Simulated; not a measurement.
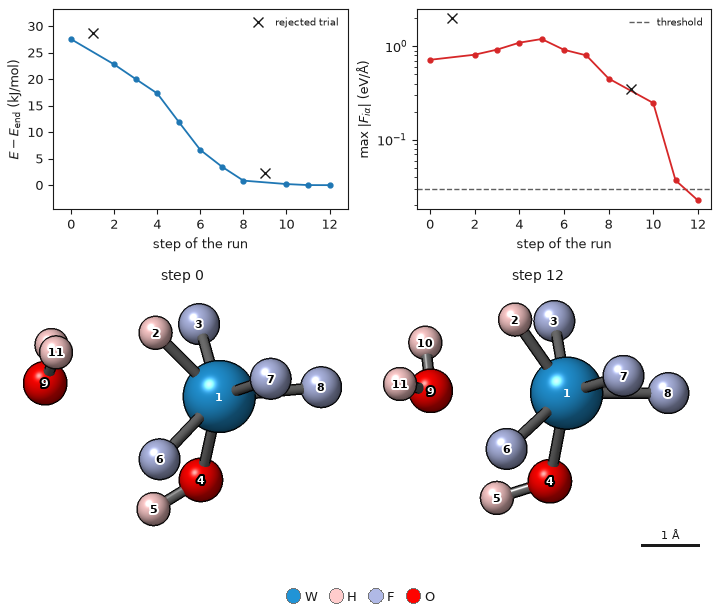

First and last geometry of a relaxation of WH4O2F4, with the history of the run. A ball-and-stick model, seen at a tilt.

The run was meant to prepare an end point of a later path (reaction) calculation, from a guessed geometry; whether the relaxed structure still is that end point isn't judged here.

Level of theory: RKS revPBE/def2-SVP.

The input:
```yaml
crystal:
  periodic: [false, false, false]
  atoms:
    - { symbol: W, position_ang: [-0.006989, -0.104002, -0.319549] }
    - { symbol: H, position_ang: [0.596793, -0.586866, 1.21908] }
    - { symbol: F, position_ang: [1.86716, 0.072558, -0.448353] }
    - { symbol: O, position_ang: [-0.292292, 1.6375, -1.016568] }
    - { symbol: H, position_ang: [-0.603335, 2.321763, -0.385623] }
    - { symbol: F, position_ang: [-1.360599, 0.484292, 0.88368] }
    - { symbol: F, position_ang: [-0.983081, -1.708578, -0.122466] }
    - { symbol: F, position_ang: [0.157488, -0.825343, -2.05584] }
    - { symbol: O, position_ang: [1.206641, 1.806741, 1.843475] }
    - { symbol: H, position_ang: [2.133934, 1.736372, 1.53738] }
    - { symbol: H, position_ang: [1.05648, 0.908864, 2.243185] }
basis:
  gaussian: { orbitals: def2-SVP }
hamiltonian:
  xc: revpbe
relax:
  f_tol: 0.03
  max_steps: 50
```

Run as
```bash
dft run input.yaml --threads 4 --pin off --max-ram 5120MiB --backend cpu --events-out ev --progress --plain --runs-dir out
```

### Did the run converge, and what did it change?

It converged. The atom that moves furthest after the best rigid fit is H11 (0.58 Å). By element the largest moves are H 0.58 Å, O 0.55 Å, F 0.25 Å, W 0.15 Å. Near-neighbour distances that change, for instance: W1–O9 3.131 → 2.476 Å, W1–H10 3.379 → 2.881 Å, W1–H11 2.954 → 2.914 Å, W1–F3 1.887 → 1.904 Å. Bond angles that change, for instance: H2–W1–O4 129.7° → 139.2°, O4–W1–F7 137.8° → 133.3°, O4–W1–F8 91.5° → 87.1°. Among other motions, groups turn about W1–O4 by about 25°. After 10 accepted moves (12 points after the start) the energy has fallen by 27.5 kJ/mol. The largest force component goes from 0.72 to 0.023 eV/Å. The line search rejected the trial steps at points 1, 9 of the run, counted from 0. Cost: 9.9 s on 4 threads of AMD EPYC 9R45 96-Core Processor (Zen 5), on a shared host, peak memory 0.21 GiB.
